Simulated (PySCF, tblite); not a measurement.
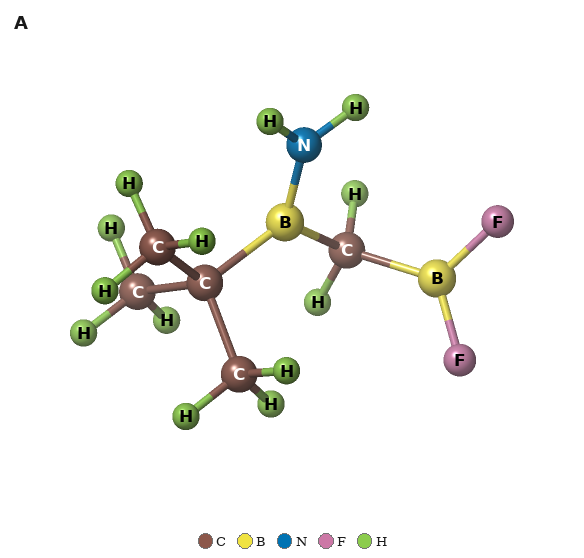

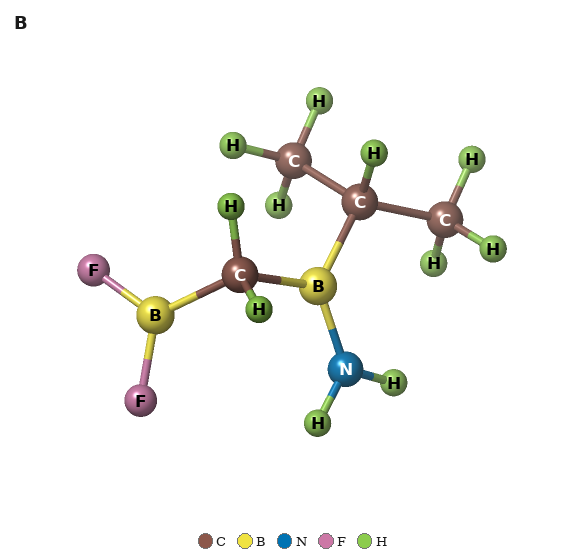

Two related species, optimised with GFN2-xTB; properties computed with PySCF 2.14.0. Both: charge 0, singlet.

What are A and B?

A is C5H13B2F2N (CC(C)(C)B(N)CB(F)F), B is C4H11B2F2N (CC(C)B(N)CB(F)F).

Compare them. With PBE0/pcSseg-1: dipole moment (D), HOMO–LUMO gap (eV), HOMO energy (Kohn–Sham orbital) (eV), shielding of N (ppm), Hirshfeld charge of N (e), IAO charge of N (e). With GFN2-xTB: mean N–B length (Å), mean N–H length (Å).

| quantity | A | B |
| --- | --- | --- |
| dipole moment (D) | 2.41 | 2.36 |
| HOMO–LUMO gap (eV) | 8.15 | 8.29 |
| HOMO energy (Kohn–Sham orbital) (eV) | −8.01 | −8.11 |
| shielding of N (ppm) | 159.6 | 161.5 |
| Hirshfeld charge of N (e) | −0.23 | −0.23 |
| IAO charge of N (e) | −0.52 | −0.53 |
| mean N–B length (Å) | 1.379 | 1.379 |
| mean N–H length (Å) | 1.006 | 1.006 |

Each is one conformer, and GFN2-xTB frequency runs at these geometries show minima.

The geometry is semi-empirical. Around B such bond lengths and angles can be off by a tenth of an ångström or more and by several degrees, and values that hang on the shape move with them.

Wall time of the runs with 20 to 23 atoms in the input: PBE0/pcSseg-1 NMR shielding in PySCF (2 runs), 41 to 59 s each. They ran on one thread of Arm Neoverse V1. The times give a sense of scale. The hosts were shared with other jobs, which can slow a run.
